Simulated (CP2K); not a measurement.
**NO (nitric oxide): GFN2-xTB**

What is the energy change on altering one bond length of NO (nitric oxide) at GFN2-xTB? 

Program for the calculation: CP2K 2026.2.

7 further runs of the same task are left out: 6 that didn't finish, 1 set aside as unsound or not needed.

## Step 1: The molecule

The species is NO (2 atoms), meant as a doublet with charge 0. As SMILES, `[N]=O`. The coordinates come from a PBE0-D4/def2-TZVP relaxation.

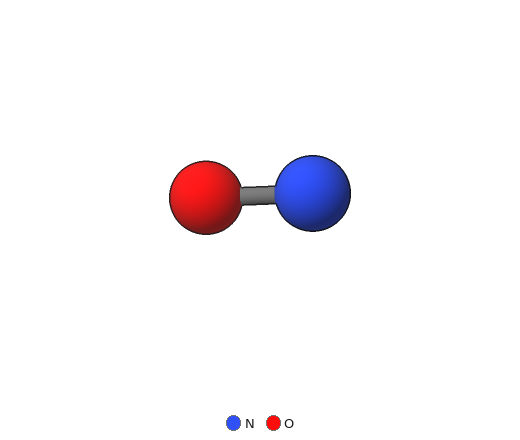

Viewed from a chosen angle; nitrogen blue, oxygen red.

## Step 2: A single-point energy at GFN2-xTB

File gas.inp:

```
&GLOBAL
    PROJECT gas
    RUN_TYPE ENERGY
    PRINT_LEVEL MEDIUM
&END GLOBAL
&FORCE_EVAL
    METHOD QUICKSTEP
    &DFT
        MULTIPLICITY 2
        SPIN_POLARIZED T
        &QS
            METHOD XTB
            EPS_DEFAULT 1.0E-10
            &XTB
                GFN_TYPE TBLITE
                &TBLITE
                    METHOD GFN2
                &END TBLITE
                CHECK_ATOMIC_CHARGES F
            &END XTB
        &END QS
        &POISSON
            PERIODIC NONE
            POISSON_SOLVER ANALYTIC
        &END POISSON
        &SCF
            SCF_GUESS ATOMIC
            EPS_SCF 1.0E-06
            MAX_SCF 150
            ADDED_MOS 4
            &DIAGONALIZATION
                ALGORITHM STANDARD
            &END DIAGONALIZATION
            &MIXING
                METHOD DIRECT_P_MIXING
                ALPHA 0.4
            &END MIXING
            &SMEAR ON
                METHOD FERMI_DIRAC
                ELECTRONIC_TEMPERATURE [K] 300
                FIXED_MAGNETIC_MOMENT 1.0
            &END SMEAR
        &END SCF
        &PRINT
            &MOMENTS
                PERIODIC F
                REFERENCE COM
                MAX_MOMENT 1
            &END MOMENTS
            &MO ON
                ENERGIES T
                OCCUPATION_NUMBERS T
                NDIGITS 6
                &EACH
                    QS_SCF 0
                &END EACH
                ADD_LAST NUMERIC
            &END MO
            &HIRSHFELD OFF
            &END HIRSHFELD
        &END PRINT
    &END DFT
    &SUBSYS
        &CELL
            ABC 11 10.4 10.5
            PERIODIC NONE
        &END CELL
        &COORD
            UNIT bohr
            N     -0.9139093     0.3345382    -0.4610743
            O      0.9139093    -0.3345382     0.4610743
        &END COORD
        &TOPOLOGY
            &CENTER_COORDINATES
            &END CENTER_COORDINATES
        &END TOPOLOGY
    &END SUBSYS
&END FORCE_EVAL
```

On the command line:

```console
$ OMP_NUM_THREADS=1 cp2k.psmp -i gas.inp > gas.out 2>&1
```

Log:

```text
CP2K| version string:                                       CP2K version 2026.2
 CP2K| Input file name                                                   gas.inp

 GLOBAL| Basis set file name                                           BASIS_SET
 GLOBAL| Potential file name                                           POTENTIAL
 GLOBAL| Coordinate file name                                      __STD_INPUT__
 GLOBAL| Method name                                                        CP2K
 GLOBAL| Project name                                                        gas
 GLOBAL| Run type                                                         ENERGY
 GLOBAL| FFT library                                                       FFTW3
 GLOBAL| Diagonalization library                                       ScaLAPACK
 GLOBAL| Global print level                                               MEDIUM
 GLOBAL| Total number of message passing processes                             1
 GLOBAL| Number of threads for this process                                    1
 GLOBAL| CPU model name                                                  UNKNOWN

 CELL| Volume [angstrom^3]:                                          1201.200000
 CELL| Vector a [angstrom]:      11.000     0.000     0.000   |a| =    11.000000
 CELL| Vector b [angstrom]:       0.000    10.400     0.000   |b| =    10.400000
 CELL| Vector c [angstrom]:       0.000     0.000    10.500   |c| =    10.500000
 CELL| Angle (b,c), alpha [degree]:                                    90.000000
 CELL| Angle (a,c), beta  [degree]:                                    90.000000
 CELL| Angle (a,b), gamma [degree]:                                    90.000000
 CELL| Numerically orthorhombic:                                             YES
 CELL| Periodicity                                                          NONE

 GENERATE|  Preliminary Number of Bonds generated:                             0
 GENERATE|  Achieved consistency in connectivity generation.

                  #####   #####        #     #   #     #       #
                 #     # #     #      #    ##### #     #   # #####  ####
                 #     # #           #       #   ###   #       #   #    #
                 #     #  #####     #        #   #  #  #   #   #   ######
                 #   # #       #   #         #   #   # #   #   #   #
                 #    #  #     #  #          #   #  #  # # #   #    #   #
                  #### #  #####  #           #   ###   ##  #   #     ###

                                   GFN2-xTB
                                 Version 0.0
                            Johann V. Pototschnig

 *** WARNING in qs_environment.F:2191 :: More ADDED_MOs requested for beta ***
 *** spin than available.                                                  ***

 xTB| Parameter file                                             xTB1_parameters
 xTB| Basis expansion STO-NG                                                   6
 xTB| Basis expansion STO-NG for Hydrogen                                      4
 xTB| Repulsive pair potential accuracy                               0.1000E-09
 xTB| Repulsive enhancement factor                                      0.000000
 xTB| Halogen interaction potential                                            T
 xTB| Halogen interaction potential cutoff radius                         20.000
 xTB| Nonbonded interactions                                                   F
 xTB| vdW potential type:                                              DFTD3(BJ)
 xTB| D3 Dispersion: Parameter                                         dftd3.dat
 xTB| Huckel constants ks kp kd                        1.850     2.250     2.000
 xTB| Huckel constants ksp k2sh                                  2.080     2.850
 xTB| Mataga-Nishimoto exponent                                            2.000
 xTB| Repulsion potential exponent                                         1.500
 xTB| Coordination number scaling kcn(s) kcn(p) kc     0.006    -0.003    -0.005
 xTB| Electronegativity scaling                                           -0.007
 xTB| Halogen potential scaling kxr kx2                          1.300     0.440
 xTB| SCC mixer:                                                       AUTO
 xTB| tblite accuracy:                                                 1.000E+00
 xTB| tblite SCC mixer damping:                                            0.400
 xTB| tblite SCC mixer iterations:                                           250
 xTB| tblite SCC mixer memory:                                               250
 xTB| tblite SCC mixer solver:                                         GVD
 xTB| tblite SCC mixer omega0:                                         1.000E-02
 xTB| tblite SCC mixer min weight:                                     1.000E+00
 xTB| tblite SCC mixer max weight:                                     1.000E+05
 xTB| tblite SCC mixer weight factor:                                  1.000E-02

 ATOMIC KIND INFORMATION

  1. Atomic kind: N                                     Number of atoms:       1

     Orbital Basis Set                                                 N _STO-4G

       Number of orbital shell sets:                                           2
       Number of orbital shells:                                               2
       Number of primitive Cartesian functions:                                8
       Number of Cartesian basis functions:                                    4
       Number of spherical basis functions:                                    4
       Norm type:                                                              3

     AE Potential information for                                       Nitrogen
       Gaussian exponent of the core charge distribution:               3.555556
       Electronic configuration (s p d ...):                       2   3   0   0

  2. Atomic kind: O                                     Number of atoms:       1

     Orbital Basis Set                                                 O _STO-4G

       Number of orbital shell sets:                                           2
       Number of orbital shells:                                               2
       Number of primitive Cartesian functions:                                8
       Number of Cartesian basis functions:                                    4
       Number of spherical basis functions:                                    4
       Norm type:                                                              3

     AE Potential information for                                         Oxygen
       Gaussian exponent of the core charge distribution:               3.753049
       Electronic configuration (s p d ...):                       2   4   0   0

 MOLECULE KIND INFORMATION

 All atoms are their own molecule, skipping detailed information

 TOTAL NUMBERS AND MAXIMUM NUMBERS

  Total number of            - Atomic kinds:                                   2
                             - Atoms:                                          2
                             - Shell sets:                                     4
                             - Shells:                                         4
                             - Primitive Cartesian functions:                 16
                             - Cartesian basis functions:                      8
                             - Spherical basis functions:                      8

  Maximum angular momentum of the orbital basis functions:                     1

 MODULE QUICKSTEP: ATOMIC COORDINATES IN ANGSTROM

   Atom Kind Element         X             Y             Z       Z(eff)     Mass
      1    1 N     7      5.016380      5.377030      5.006010   5.0000  14.0067
      2    2 O     8      5.983620      5.022970      5.493990   6.0000  15.9994

 SCF PARAMETERS         Density guess:                                    ATOMIC
                        --------------------------------------------------------
                        max_scf:                                             150
                        max_scf_history:                                       0
                        max_diis:                                              4
                        --------------------------------------------------------
                        eps_scf:                                        1.00E-06
                        eps_scf_history:                                0.00E+00
                        eps_diis:                                       1.00E-01
                        eps_eigval:                                     1.00E-05
                        --------------------------------------------------------
                        level_shift [a.u.]:                             0.000000
                        added MOs                                         2    3
                        --------------------------------------------------------
                        Mixing method:                           DIRECT_P_MIXING
                        --------------------------------------------------------
                        Smear method:                                FERMI_DIRAC
                        Electronic temperature [K]:                        300.0
                        Electronic temperature [a.u.]:                  9.50E-04
                        Accuracy threshold:                             1.00E-10
                        Fixed magnetic moment set to:                        1.0
                        --------------------------------------------------------
                        No outer SCF

 PW_GRID| Information for grid number                                          1
 PW_GRID| Cutoff [a.u.]                                                      1.0
 PW_GRID| spherical cutoff:                                                   NO
 PW_GRID|   Bounds   1             -4       4                Points:           9
 PW_GRID|   Bounds   2             -4       4                Points:           9
 PW_GRID|   Bounds   3             -4       4                Points:           9
 PW_GRID| Volume element (a.u.^3)   11.12         Volume (a.u.^3)      8106.0995
 PW_GRID| Grid span                                                    FULLSPACE

 POISSON| Solver                                                        ANALYTIC
 POISSON| Periodicity                                                       NONE

 Extrapolation method: initial_guess

 Spin 1

 Number of electrons:                                                          6
 Number of occupied orbitals:                                                  7
 Number of molecular orbitals:                                                 8

 Spin 2

 Number of electrons:                                                          5
 Number of occupied orbitals:                                                  5
 Number of molecular orbitals:                                                 8

 Number of orbital functions:                                                  8
 Number of independent orbital functions:                                      8

 SCF WAVEFUNCTION OPTIMIZATION

  Step     Update method      Time    Convergence         Total energy    Change
  ------------------------------------------------------------------------------
     1 TBLite/Diag 0.40E+00    0.0     0.17366909        -6.7768602871 -6.78E+00
     2 TBLite/Diag 0.40E+00    0.0     0.17020046        -6.8284291038 -5.16E-02
     3 TBLite/Diag 0.40E+00    0.0     0.03944686        -6.8349943463 -6.57E-03
     4 TBLite/Diag 0.40E+00    0.0     0.00305652        -6.8350266204 -3.23E-05
     5 TBLite/Diag 0.40E+00    0.0     0.00206901        -6.8350319959 -5.38E-06
     6 TBLite/Diag 0.40E+00    0.0     0.00039722        -6.8350321750 -1.79E-07
     7 TBLite/Diag 0.40E+00    0.0     0.00008326        -6.8350321981 -2.31E-08
     8 TBLite/Diag 0.40E+00    0.0     0.00000929        -6.8350321986 -5.55E-10
     9 TBLite/Diag 0.40E+00    0.0     0.00000284        -6.8350321987 -3.16E-11
    10 TBLite/Diag 0.40E+00    0.0     0.00000038        -6.8350321987 -5.52E-13

  *** SCF run converged in    10 steps ***

  Core Hamiltonian energy:                                     -6.87015228082265
  Repulsive potential energy:                                   0.03372839042145
  Electrostatic energy:                                         0.01039779035670
  Self-consistent dispersion energy:                           -0.00022419416929
  Non-self consistent dispersion energy:                        0.00000000000000
  Correction for halogen bonding:                               0.00000000000000
  Electronic entropic energy:                                  -0.00131704147593
  Fermi energy:                                                -0.36587244034129

  Total energy:                                                -6.83503219867379
  Total energy (extrapolated to T->0):                         -6.83437367793583

 MULLIKEN POPULATION ANALYSIS

 # Atom  Element  Kind  Atomic population (alpha,beta)   Net charge  Spin moment
      1   N          1           2.817359     2.120504     0.062137     0.696855
      2   O          2           3.182641     2.879496    -0.062137     0.303145
 # Total charge and spin         6.000000     5.000000     0.000000

 TB_DIPOLE| Dipole type                                             non-periodic
 TB_DIPOLE| Ref. Point [Bohr]      10.45418629       9.80435927       9.95168206
 TB_DIPOLE| Moment [a.u.]          -0.11357432       0.04157409      -0.05729912
 TB_DIPOLE| Moment [Debye]         -0.28867711       0.10567079      -0.14563983
 TB_DIPOLE| Derivative [a.u.]       0.00000000       0.00000000       0.00000000

 MO| ALPHA EIGENVALUES AND OCCUPATION NUMBERS
 MO|
 MO|  Index      Eigenvalue [a.u.]        Eigenvalue [eV]             Occupation
 MO|      1              -0.815464             -22.189896               1.000000
 MO|      2              -0.682696             -18.577107               1.000000
 MO|      3              -0.641267             -17.449770               1.000000
 MO|      4              -0.641267             -17.449770               1.000000
 MO|      5              -0.523928             -14.256809               1.000000
 MO|      6              -0.363086              -9.880086               0.500000
 MO|      7              -0.363086              -9.880086               0.500000
 MO|      8               0.461455              12.556837               0.000000
 MO| Sum:                                                               6.000000
 MO| E(Fermi):           -0.363086 a.u.         -9.880086 eV

 MO| BETA EIGENVALUES AND OCCUPATION NUMBERS
 MO|
 MO|  Index      Eigenvalue [a.u.]        Eigenvalue [eV]             Occupation
 MO|      1              -0.790501             -21.510625               1.000000
 MO|      2              -0.660773             -17.980544               1.000000
 MO|      3              -0.617576             -16.805089               1.000000
 MO|      4              -0.617576             -16.805089               1.000000
 MO|      5              -0.490338             -13.342783               1.000000
 MO|      6              -0.334415              -9.099904               0.000000
 MO|      7              -0.334415              -9.099904               0.000000
 MO|      8               0.489590              13.322415               0.000000
 MO| Sum:                                                               5.000000
 MO| E(Fermi):           -0.368658 a.u.        -10.031705 eV
 MO| Band gap:            0.155923 a.u.          4.242879 eV

 ENERGY| Total FORCE_EVAL ( QS ) energy [hartree]             -6.835032198673794

 MEMORY| Estimated peak process memory [MiB]                                 139

 -------------------------------------------------------------------------------
 ----                             MULTIGRID INFO                            ----
 -------------------------------------------------------------------------------
 total grid count     :           272              cutoff [a.u.]            1.00

 -------------------------------------------------------------------------------
 -                                                                             -
 -                                T I M I N G                                  -
 -                                                                             -
 -------------------------------------------------------------------------------
 SUBROUTINE                       CALLS  ASD         SELF TIME        TOTAL TIME
                                MAXIMUM       AVERAGE  MAXIMUM  AVERAGE  MAXIMUM
 CP2K                                 1  1.0    0.003    0.003    0.030    0.030
 qs_energies                          1  2.0    0.000    0.000    0.024    0.024
 scf_env_do_scf                       1  3.0    0.000    0.000    0.021    0.021
 scf_env_do_scf_inner_loop           10  4.0    0.001    0.001    0.021    0.021
 qs_scf_new_mos                      10  5.0    0.000    0.000    0.016    0.016
 calculate_dm_sparse                 22  6.0    0.000    0.000    0.011    0.011
 cp_dbcsr_plus_fm_fm_t               22  7.0    0.000    0.000    0.011    0.011
 dbcsr_multiply_generic              22  8.0    0.001    0.001    0.009    0.009
 make_m2s                            44  9.0    0.000    0.000    0.005    0.005
 copy_dbcsr_to_fm                    40  6.4    0.000    0.000    0.003    0.003
 qs_diis_b_step                       9  6.0    0.000    0.000    0.003    0.003
 qs_init_subsys                       1  2.0    0.001    0.001    0.003    0.003
 dbcsr_complete_redistribute         83  8.2    0.001    0.001    0.003    0.003
 multiply_cannon                     22  9.0    0.001    0.001    0.002    0.002
 copy_fm_to_dbcsr                    43  8.0    0.000    0.000    0.002    0.002
 -------------------------------------------------------------------------------

 -------------------------------------------------------------------------------
```

It took 0.28 s on 1 thread of Arm Neoverse V1, shared host.

[end of part 1 of 2]
